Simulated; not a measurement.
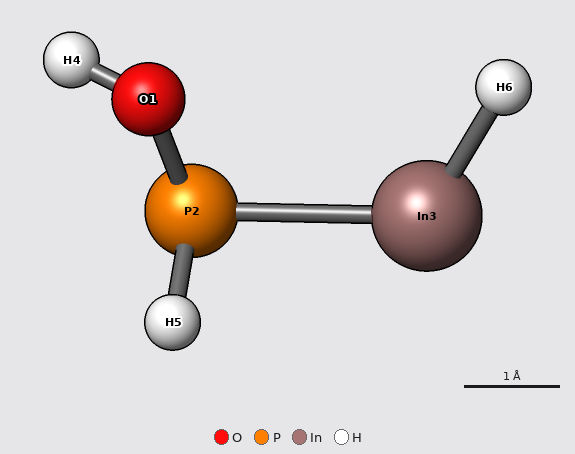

**Figure 1.** The input geometry (ball-and-stick view, seen at a tilt; atoms are numbered from 1 in the order of the input). Sticks mark near contacts. Bond lengths as drawn: H–In 1.72 Å, H–O 0.96 Å, H–P 1.43 Å, In–P 2.50 Å and O–P 1.67 Å.

# InPH3O: geometry relaxation

- system: InPH3O, multiplicity 2
- method: PBE0/def2-SVP, UKS, core potentials def2-SVP

Figures and captions count atoms from 1; the log counts them from 0 in places.

**Input**
```yaml
crystal:
  periodic: [false, false, false]
  atoms:
    - {symbol: O, position_ang: [-1.844500, 0.146900, 0.079200]}
    - {symbol: P, position_ang: [-0.622800, -0.370000, -0.935500]}
    - {symbol: In, position_ang: [1.396900, 0.365900, 0.345900]}
    - {symbol: H, position_ang: [-2.634300, 0.311800, -0.441900]}
    - {symbol: H, position_ang: [-0.483700, -1.722100, -0.492200]}
    - {symbol: H, position_ang: [1.278200, 1.623200, 1.518000]}
basis:
  gaussian:
    orbitals: def2-SVP
magnetization:
  spin_polarized: true
  initial_magnetization: 1
relax: {}
hamiltonian:
  xc: {name: PBE0}
```

Machine: 1 thread of Arm Neoverse V1, 24 GiB of memory available, shared host.

Command:
```bash
dft run input.yaml --threads 1 --pin off --max-ram 3480MiB --events-out events.jsonl --progress --plain --runs-dir runs
```

**The program's output**
```
The last accepted step is kept in runs//last_step.txt (removed where the run ends without a failure and the disk answers)
Functional definition: PBE0
  name "PBE0"
  parameter a = 0.25
  parameter kappa = 0.804
  parameter beta = 0.06672455060314922
  exchange = (1 - a)*pbe_x(kappa = kappa, mu = beta*pi^2/3) + a*exact_x
  correlation = pbe_c(beta = beta)
847 factors; integrals over basis functions are off by at most 2.9e-4 eV
mean field evaluation 1: about -16543.7556 eV, gradient 3.0e1 eV
mean field evaluation 2: about -16534.5319 eV, gradient 5.5e1 eV
mean field evaluation 4: about -16547.1032 eV, gradient 1.0e0 eV
mean field evaluation 8: about -16547.1106 eV, gradient 3.5e-2 eV
mean field evaluation 16: about -16547.1106 eV, gradient 8.0e-5 eV
mean field -16547.11059777 eV, -608.0950984338 hartree, gradient 3.5e-5 eV, S^2 0.753414; 0 other end points of the search recorded, 0 dependent functions left out
the calculation of the forces begins
reference -16547.11062925 eV, -608.0950995905 hartree; 24, 23 occupied and 49, 50 virtual orbitals, 847 factors
relax step   1: F+E_penalty+E_count = -16547.11059777 eV  Δ(F+E_penalty+E_count) = +0.000e0 eV  max|allowed force component| = 6.139e-1 eV/Å  Δτ_max = 0.0000 Å  (29 SCF iters, accepted)
these checks for a lower state are left out or cut short: starts, cluster_reference, orbital_swaps, neighbouring_geometries, increment
847 factors; integrals over basis functions are off by at most 3.1e-4 eV
mean field -16547.16253513 eV, -608.0970070963 hartree, gradient 1.5e-5 eV, S^2 0.754935; 0 other end points of the search recorded, 0 dependent functions left out
the calculation of the forces begins
reference -16547.16256653 eV, -608.0970082502 hartree; 24, 23 occupied and 49, 50 virtual orbitals, 847 factors
relax step   2: F+E_penalty+E_count = -16547.16253513 eV  Δ(F+E_penalty+E_count) = -5.194e-2 eV  max|allowed force component| = 4.789e-1 eV/Å  Δτ_max = 0.0911 Å  (32 SCF iters, accepted)
these checks for a lower state are left out or cut short: starts, cluster_reference, orbital_swaps, neighbouring_geometries, increment
847 factors; integrals over basis functions are off by at most 3.1e-4 eV
mean field evaluation 32: about -16547.1653 eV, gradient 1.9e-5 eV
mean field -16547.16527314 eV, -608.0971077164 hartree, gradient 1.9e-5 eV, S^2 0.755336; 0 other end points of the search recorded, 0 dependent functions left out
the calculation of the forces begins
reference -16547.16530443 eV, -608.0971088662 hartree; 24, 23 occupied and 49, 50 virtual orbitals, 847 factors
relax step   3: F+E_penalty+E_count = -16547.16527314 eV  Δ(F+E_penalty+E_count) = -2.738e-3 eV  max|allowed force component| = 9.191e-1 eV/Å  Δτ_max = 0.1374 Å  (31 SCF iters, accepted)
these checks for a lower state are left out or cut short: starts, cluster_reference, orbital_swaps, neighbouring_geometries, increment
847 factors; integrals over basis functions are off by at most 3.1e-4 eV
mean field -16547.17220505 eV, -608.0973624594 hartree, gradient 1.1e-5 eV, S^2 0.756069; 0 other end points of the search recorded, 0 dependent functions left out
the calculation of the forces begins
reference -16547.17223595 eV, -608.0973635949 hartree; 24, 23 occupied and 49, 50 virtual orbitals, 847 factors
relax step   4: F+E_penalty+E_count = -16547.17220505 eV  Δ(F+E_penalty+E_count) = -6.932e-3 eV  max|allowed force component| = 7.613e-1 eV/Å  Δτ_max = 0.1103 Å  (32 SCF iters, accepted)
these checks for a lower state are left out or cut short: starts, cluster_reference, orbital_swaps, neighbouring_geometries, increment
847 factors; integrals over basis functions are off by at most 3.0e-4 eV
mean field -16547.19491393 eV, -608.0981969954 hartree, gradient 1.8e-5 eV, S^2 0.756640; 0 other end points of the search recorded, 0 dependent functions left out
the calculation of the forces begins
reference -16547.19494462 eV, -608.0981981234 hartree; 24, 23 occupied and 49, 50 virtual orbitals, 847 factors
relax step   5: F+E_penalty+E_count = -16547.19491393 eV  Δ(F+E_penalty+E_count) = -2.271e-2 eV  max|allowed force component| = 6.529e-1 eV/Å  Δτ_max = 0.2000 Å  (32 SCF iters, accepted)
these checks for a lower state are left out or cut short: starts, cluster_reference, orbital_swaps, neighbouring_geometries, increment
847 factors; integrals over basis functions are off by at most 3.0e-4 eV
mean field -16547.20589549 eV, -608.0986005603 hartree, gradient 1.7e-5 eV, S^2 0.757115; 0 other end points of the search recorded, 0 dependent functions left out
the calculation of the forces begins
reference -16547.20592583 eV, -608.0986016753 hartree; 24, 23 occupied and 49, 50 virtual orbitals, 847 factors
relax step   6: F+E_penalty+E_count = -16547.20589549 eV  Δ(F+E_penalty+E_count) = -1.098e-2 eV  max|allowed force component| = 2.869e-1 eV/Å  Δτ_max = 0.0801 Å  (32 SCF iters, accepted)
these checks for a lower state are left out or cut short: starts, cluster_reference, orbital_swaps, neighbouring_geometries, increment
847 factors; integrals over basis functions are off by at most 3.0e-4 eV
mean field -16547.20929182 eV, -608.0987253731 hartree, gradient 1.5e-5 eV, S^2 0.757496; 0 other end points of the search recorded, 0 dependent functions left out
the calculation of the forces begins
reference -16547.20932192 eV, -608.0987264794 hartree; 24, 23 occupied and 49, 50 virtual orbitals, 847 factors
relax step   7: F+E_penalty+E_count = -16547.20929182 eV  Δ(F+E_penalty+E_count) = -3.396e-3 eV  max|allowed force component| = 1.175e-1 eV/Å  Δτ_max = 0.0603 Å  (32 SCF iters, accepted)
these checks for a lower state are left out or cut short: starts, cluster_reference, orbital_swaps, neighbouring_geometries, increment
847 factors; integrals over basis functions are off by at most 3.0e-4 eV
mean field evaluation 64: about -16547.2102 eV, gradient 1.1e-4 eV
mean field -16547.21018058 eV, -608.0987580343 hartree, gradient 2.0e-5 eV, S^2 0.757499; 0 other end points of the search recorded, 0 dependent functions left out
the calculation of the forces begins
reference -16547.21021075 eV, -608.0987591431 hartree; 24, 23 occupied and 49, 50 virtual orbitals, 847 factors
relax step   8: F+E_penalty+E_count = -16547.21018058 eV  Δ(F+E_penalty+E_count) = -8.888e-4 eV  max|allowed force component| = 2.845e-2 eV/Å  Δτ_max = 0.0553 Å  (31 SCF iters, accepted)
these checks for a lower state are left out or cut short: starts, cluster_reference, orbital_swaps, neighbouring_geometries, increment
847 factors; integrals over basis functions are off by at most 3.1e-4 eV
mean field -16547.21072101 eV, -608.0987778948 hartree, gradient 2.7e-5 eV, S^2 0.757551; 0 other end points of the search recorded, 0 dependent functions left out
the calculation of the forces begins
reference -16547.21075108 eV, -608.0987789998 hartree; 24, 23 occupied and 49, 50 virtual orbitals, 847 factors
relax step   9: F+E_penalty+E_count = -16547.21072101 eV  Δ(F+E_penalty+E_count) = -5.404e-4 eV  max|allowed force component| = 4.797e-2 eV/Å  Δτ_max = 0.0258 Å  (29 SCF iters, accepted)
these checks for a lower state are left out or cut short: starts, cluster_reference, orbital_swaps, neighbouring_geometries, increment
847 factors; integrals over basis functions are off by at most 3.0e-4 eV
mean field -16547.21080574 eV, -608.0987810087 hartree, gradient 3.6e-5 eV, S^2 0.757679; 0 other end points of the search recorded, 0 dependent functions left out
the calculation of the forces begins
reference -16547.21083569 eV, -608.0987821091 hartree; 24, 23 occupied and 49, 50 virtual orbitals, 847 factors
relax step  10: F+E_penalty+E_count = -16547.21080574 eV  Δ(F+E_penalty+E_count) = -8.474e-5 eV  max|allowed force component| = 4.796e-2 eV/Å  Δτ_max = 0.0327 Å  (29 SCF iters, accepted)
these checks for a lower state are left out or cut short: starts, cluster_reference, orbital_swaps, neighbouring_geometries, increment
847 factors; integrals over basis functions are off by at most 3.0e-4 eV
mean field -16547.21090713 eV, -608.0987847345 hartree, gradient 2.4e-5 eV, S^2 0.757627; 0 other end points of the search recorded, 0 dependent functions left out
the calculation of the forces begins
reference -16547.21093710 eV, -608.0987858361 hartree; 24, 23 occupied and 49, 50 virtual orbitals, 847 factors
relax step  11: F+E_penalty+E_count = -16547.21090713 eV  Δ(F+E_penalty+E_count) = -1.014e-4 eV  max|allowed force component| = 2.891e-2 eV/Å  Δτ_max = 0.0115 Å  (27 SCF iters, accepted)
these checks for a lower state are left out or cut short: starts, cluster_reference, orbital_swaps, neighbouring_geometries, increment
847 factors; integrals over basis functions are off by at most 3.0e-4 eV
mean field -16547.21093187 eV, -608.0987856437 hartree, gradient 6.5e-6 eV, S^2 0.757653; 0 other end points of the search recorded, 0 dependent functions left out
the calculation of the forces begins
reference -16547.21096183 eV, -608.0987867447 hartree; 24, 23 occupied and 49, 50 virtual orbitals, 847 factors
relax step  12: F+E_penalty+E_count = -16547.21093187 eV  Δ(F+E_penalty+E_count) = -2.474e-5 eV  max|allowed force component| = 2.907e-3 eV/Å  Δτ_max = 0.0038 Å  (28 SCF iters, accepted)
847 factors; integrals over basis functions are off by at most 3.0e-4 eV
mean field evaluation 96: about -16547.2080 eV, gradient 5.9e-1 eV
```

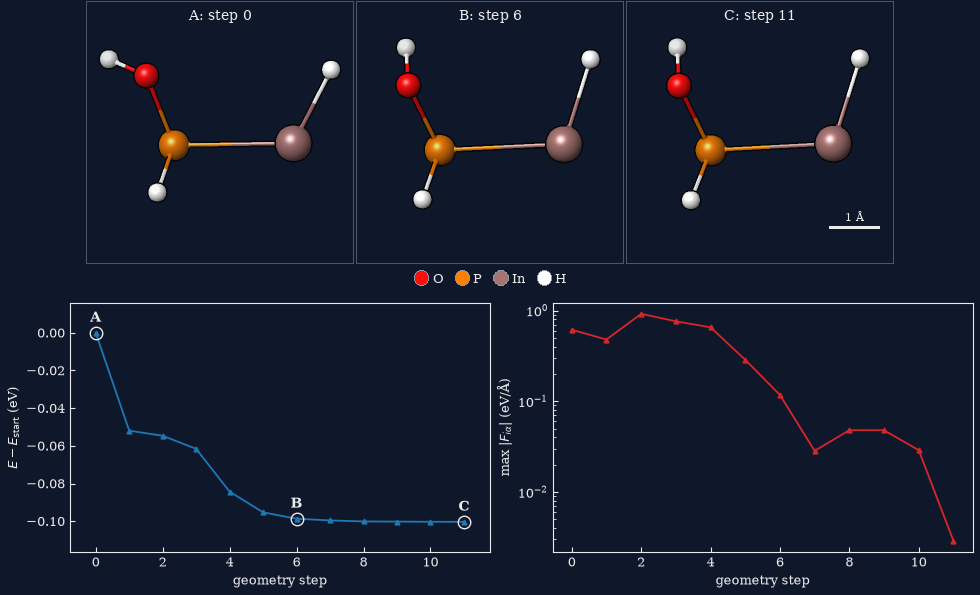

**Figure 2.** Frames of the relaxation (ball-and-stick view, seen on its broad side) above the curves, on which the letters mark them (the first geometry is step 0 here and step 1 in the log).

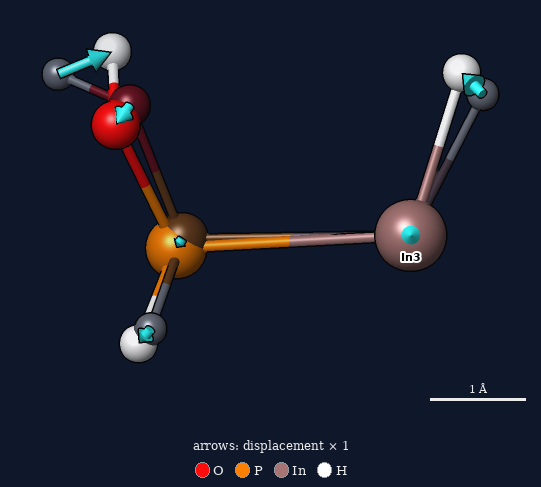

**Figure 3.** Start (faint) and end (solid) with the displacements as teal arrows, at true length (ball-and-stick view, seen on its broad side). The two geometries are laid on each other by the best rigid fit. Over 11 geometry steps the energy falls by 0.100 eV. The largest force component goes from 0.61 to 0.0029 eV/Å. The atom that moves furthest after the best rigid fit is H4 (0.62 Å). Largest moves by element: H 0.62 Å, O 0.28 Å, In 0.19 Å, P 0.12 Å. Among the contacts that change: P2–In3 2.503 → 2.633 Å, In3–H6 1.723 → 1.794 Å, O1–P2 1.670 → 1.688 Å, O1–H4 0.960 → 0.965 Å. Among the angles that change: P2–In3–H6 120.5° → 109.5°, O1–P2–H5 100.1° → 95.6°, O1–P2–In3 100.9° → 97.8°. (Atoms are counted from 1 in the order of the input.)

```
mean field -16547.21093187 eV, -608.0987856437 hartree, gradient 6.5e-6 eV, S^2 0.757653; 1 other end points of the search recorded, 0 dependent functions left out
the calculation of the forces begins
reference -16547.21096183 eV, -608.0987867447 hartree; 24, 23 occupied and 49, 50 virtual orbitals, 847 factors
Total energy: -16547.21096183 eV, -608.0987867447 hartree
Atom 0 at    -1.875002    -0.135675     0.077213 Å, force     0.002358    -0.000836    -0.001502 eV/Å
Atom 1 at    -0.629310    -0.469345    -1.011892 Å, force    -0.001330    -0.002907     0.000446 eV/Å
Atom 2 at     1.386769     0.275026     0.509282 Å, force     0.001325    -0.000159    -0.000264 eV/Å
Atom 3 at    -2.266024     0.714849    -0.156145 Å, force    -0.000201     0.000455     0.000449 eV/Å
Atom 4 at    -0.510444    -1.850471    -0.670310 Å, force    -0.001870     0.001379    -0.000738 eV/Å
Atom 5 at     0.983812     1.821316     1.325351 Å, force    -0.000283     0.002068     0.001609 eV/Å
Dipole moment:     0.013861     0.068784    -0.119715 e Å
```

**Trajectory as extended XYZ (Å, eV, eV/Å), 12 frames, from step=1 to step=12**
```
6
Properties=species:S:1:pos:R:3:forces:R:3 step=1 energy=-16547.11060
O    -1.8445    0.1469    0.0792   -0.2165   0.0425   0.3651
P    -0.6228   -0.3700   -0.9355   -0.1864  -0.1204  -0.6139
In    1.3969    0.3659    0.3459    0.5240  -0.2552  -0.0396
H    -2.6343    0.3118   -0.4419   -0.1465   0.1005  -0.0924
H    -0.4837   -1.7221   -0.4922    0.0777  -0.1657   0.0556
H     1.2782    1.6232    1.5180   -0.0522   0.3983   0.3251
6
Properties=species:S:1:pos:R:3:forces:R:3 step=2 energy=-16547.16253
O    -1.8988    0.0740    0.0851   -0.4789   0.0943  -0.1241
P    -0.6565   -0.3871   -0.9445    0.1177  -0.0218  -0.1995
In    1.4603    0.3505    0.3684   -0.0238   0.0434   0.0670
H    -2.6513    0.3755   -0.4541    0.4089  -0.0892   0.2709
H    -0.4730   -1.7472   -0.5203   -0.0232  -0.0018   0.0353
H     1.3090    1.6901    1.5389   -0.0007  -0.0248  -0.0496
6
Properties=species:S:1:pos:R:3:forces:R:3 step=3 energy=-16547.16527
O    -1.8787    0.0119    0.1034   -0.9191   0.4544  -0.5211
P    -0.6624   -0.4278   -0.9728    0.1635  -0.0066  -0.0469
In    1.4281    0.3500    0.3906    0.0416  -0.0009   0.0223
H    -2.5799    0.4830   -0.4070    0.8007  -0.4865   0.5999
H    -0.4743   -1.7921   -0.5591   -0.0381   0.0863   0.0244
H     1.2571    1.7308    1.5183   -0.0485  -0.0468  -0.0786
6
Properties=species:S:1:pos:R:3:forces:R:3 step=4 energy=-16547.17220
O    -1.9140   -0.0514    0.1048   -0.6611   0.6940  -0.6181
P    -0.6459   -0.4136   -0.9479   -0.0209  -0.1721  -0.0622
In    1.4674    0.3204    0.3917   -0.0710   0.0905   0.0748
H    -2.5243    0.5642   -0.3723    0.7613  -0.7052   0.6303
H    -0.4571   -1.7846   -0.5634   -0.0621   0.0930  -0.0248
H     1.1637    1.7207    1.4606    0.0539  -0.0002  -0.0001
6
Properties=species:S:1:pos:R:3:forces:R:3 step=5 energy=-16547.19491
O    -1.9144   -0.1123    0.0579   -0.0967  -0.0736   0.1312
P    -0.6423   -0.4802   -0.9815   -0.0518   0.6529  -0.2815
In    1.4189    0.3390    0.4197    0.0344  -0.0909   0.0001
H    -2.3930    0.6643   -0.2595    0.1359  -0.0756  -0.0602
H    -0.4861   -1.8245   -0.6024    0.0148  -0.4578   0.2158
H     1.1066    1.7694    1.4392   -0.0366   0.0451  -0.0055
6
Properties=species:S:1:pos:R:3:forces:R:3 step=6 energy=-16547.20589
O    -1.8989   -0.1232    0.0657   -0.0749  -0.0373   0.1076
P    -0.6443   -0.4765   -0.9964    0.0609   0.2869  -0.1957
In    1.4146    0.3193    0.4307    0.0081  -0.0221   0.0203
H    -2.3271    0.6906   -0.2224   -0.0111   0.0356  -0.0121
H    -0.4928   -1.8286   -0.6096    0.0240  -0.2746   0.0949
H     1.0383    1.7741    1.4055   -0.0070   0.0114  -0.0151
6
Properties=species:S:1:pos:R:3:forces:R:3 step=7 energy=-16547.20929
O    -1.8916   -0.1310    0.0683   -0.0776   0.1175   0.0011
P    -0.6437   -0.4767   -1.0085    0.0724   0.0080  -0.0579
In    1.4079    0.3060    0.4478   -0.0156   0.0044   0.0173
H    -2.2831    0.7147   -0.1889    0.0181  -0.0928   0.0520
H    -0.4956   -1.8423   -0.6234   -0.0029  -0.0305   0.0050
H     0.9960    1.7850    1.3782    0.0056  -0.0066  -0.0176
6
Properties=species:S:1:pos:R:3:forces:R:3 step=8 energy=-16547.21018
O    -1.9013   -0.1421    0.0650    0.0143   0.0083   0.0040
P    -0.6370   -0.4613   -1.0052    0.0194  -0.0284   0.0052
In    1.3954    0.2815    0.4957   -0.0036   0.0051  -0.0068
H    -2.3032    0.6997   -0.1809   -0.0048   0.0030   0.0044
H    -0.4942   -1.8370   -0.6493   -0.0202   0.0017  -0.0159
H     1.0301    1.8149    1.3482   -0.0051   0.0104   0.0091
6
Properties=species:S:1:pos:R:3:forces:R:3 step=9 energy=-16547.21072
O    -1.8848   -0.1368    0.0737    0.0248  -0.0228  -0.0026
P    -0.6324   -0.4676   -1.0086   -0.0033  -0.0480   0.0181
In    1.3925    0.2835    0.4982    0.0001  -0.0005   0.0049
H    -2.2824    0.7067   -0.1710   -0.0207   0.0318  -0.0009
H    -0.5084   -1.8491   -0.6613    0.0026   0.0446  -0.0130
H     1.0053    1.8190    1.3424   -0.0036  -0.0051  -0.0066
6
Properties=species:S:1:pos:R:3:forces:R:3 step=10 energy=-16547.21081
O    -1.8730   -0.1324    0.0793   -0.0084   0.0396  -0.0224
P    -0.6279   -0.4695   -1.0100   -0.0148  -0.0027   0.0055
In    1.3937    0.2765    0.5037   -0.0134   0.0052   0.0024
H    -2.2682    0.7161   -0.1588    0.0290  -0.0480   0.0129
H    -0.5114   -1.8509   -0.6678   -0.0005   0.0060   0.0004
H     0.9766    1.8159    1.3270    0.0079  -0.0001   0.0013
6
Properties=species:S:1:pos:R:3:forces:R:3 step=11 energy=-16547.21091
O    -1.8734   -0.1347    0.0785   -0.0192   0.0282  -0.0075
P    -0.6301   -0.4699   -1.0127    0.0031   0.0033  -0.0005
In    1.3859    0.2756    0.5082    0.0034   0.0025   0.0018
H    -2.2687    0.7136   -0.1585    0.0148  -0.0289   0.0088
H    -0.5104   -1.8505   -0.6697   -0.0007  -0.0016   0.0006
H     0.9864    1.8217    1.3278   -0.0013  -0.0035  -0.0031
6
Properties=species:S:1:pos:R:3:forces:R:3 step=12 energy=-16547.21093
O    -1.8750   -0.1357    0.0772    0.0024  -0.0008  -0.0015
P    -0.6293   -0.4693   -1.0119   -0.0013  -0.0029   0.0004
In    1.3868    0.2750    0.5093    0.0013  -0.0002  -0.0003
H    -2.2660    0.7148   -0.1561   -0.0002   0.0005   0.0004
H    -0.5104   -1.8505   -0.6703   -0.0019   0.0014  -0.0007
H     0.9838    1.8213    1.3254   -0.0003   0.0021   0.0016
```

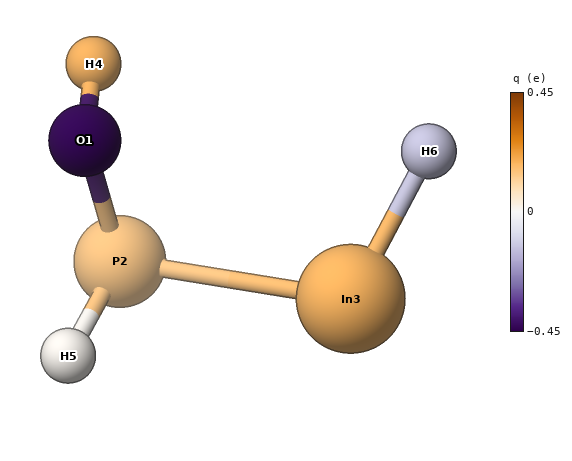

**Figure 4.** Mulliken charges, as the colour of each atom (ball-and-stick view, seen on its broad side; atoms are numbered from 1 in the order of the input). By element: O −0.43, P +0.17, In +0.18 and H −0.13 to +0.20 e.

**Summary**

| quantity | value |
| --- | --- |
| outcome | converged |
| total energy | −608.098787 hartree |
| basis functions | 73 |
| largest force | 0.003 eV/Å |
| ⟨S²⟩ | 0.758 |
| SCF solution under orbital rotations | stable |
| dipole moment | 0.67 D |
| wall time | 58 s |
| peak memory | 0.2 GiB |
